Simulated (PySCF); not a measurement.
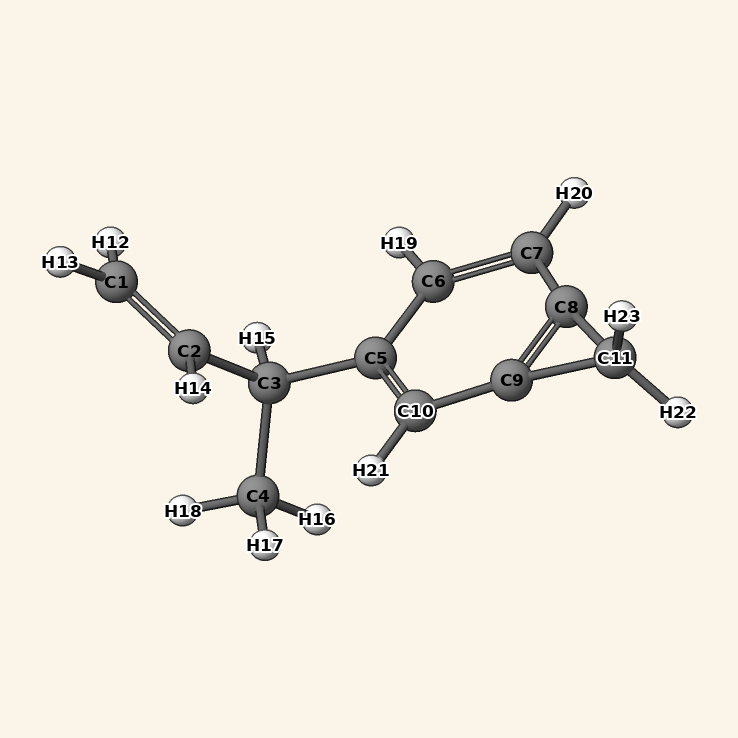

The questions are on isotropic NMR shieldings of the H atoms. The geometry was computed by an optimisation with PBE0-D3(BJ)/def2-SVP. No frequency run is at hand to confirm it as a minimum. Method: GIAO PBE0/pcSseg-1 NMR shielding, non-relativistic, IEF-PCM cyclohexane (PySCF 2.14.0).

> Which H atom is the most shielded (lowest chemical shift)?

H18 (30.02 ppm).

> Which H atom is the least shielded (highest chemical shift)?

H21 (23.84 ppm).

> How wide is the range of H shifts?

6.18 ppm.

List the isotropic NMR shieldings of the H atoms.

```json
{"atom": "H12", "σ (ppm)": "25.89"}
{"atom": "H13", "σ (ppm)": "26.10"}
{"atom": "H14", "σ (ppm)": "25.02"}
{"atom": "H15", "σ (ppm)": "28.13"}
{"atom": "H16", "σ (ppm)": "30.01"}
{"atom": "H17", "σ (ppm)": "29.65"}
{"atom": "H18", "σ (ppm)": "30.02"}
{"atom": "H19", "σ (ppm)": "24.08"}
{"atom": "H20", "σ (ppm)": "23.93"}
{"atom": "H21", "σ (ppm)": "23.84"}
{"atom": "H22", "σ (ppm)": "27.86"}
{"atom": "H23", "σ (ppm)": "27.84"}
```

The PBE0/pcSseg-1 NMR shielding run behind this (23 atoms in its input) needed 2.4 min on one thread (processor not recorded).
